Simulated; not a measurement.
# 96B₂O₃–4CaO (mol %) glass before and after relaxation

A 96B₂O₃–4CaO (mol %) glass at 2.10 g/cm³. The cell comes from a melt at 3000 K, run with Guillot and Sator's pair potential (2007) with the boron terms of Wang and co-workers (2018) and cooled to 300 K at 10 K/ps. After that the atoms were relaxed with PBEsol in the fixed cell. At this density PBEsol finds a pressure of −1.9 GPa: the cell would rather shrink. The plots compare the cell that the potential left with the relaxed one, as smoothed shares.

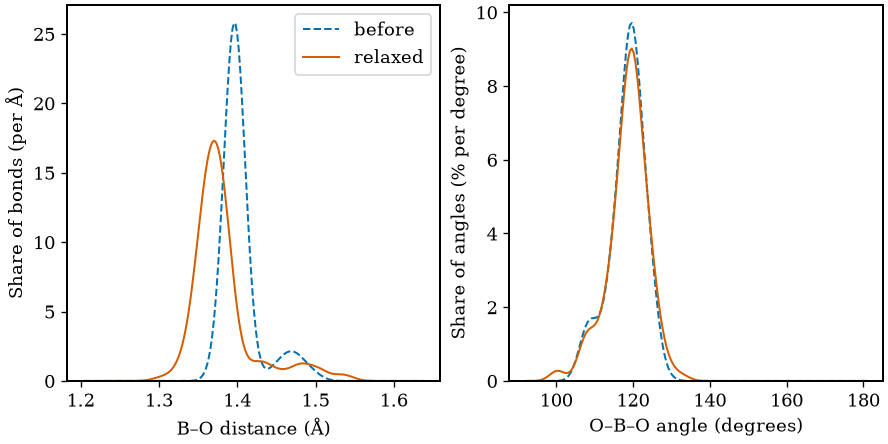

The mean B–O bond goes from 1.404 to 1.382 Å, and its spread from 0.024 to 0.040 Å. The O–B–O angles average 118.5° before and 118.7° after, with standard deviations of 4.5° and 5.2°. The relaxation frees 86 meV per atom. No B atom changes its number of O neighbours.

Values given without a source come from calculations.

What the underlying runs cost (PBEsol, CaB46O70, 117 atoms, k-mesh 1×1×1, cutoff 420 eV), all on 4 threads of Arm Neoverse V2, shared host:

| run | wall time |
| --- | --- |
| SCF | 11 s |
| relaxation of atoms | 3.3 min |
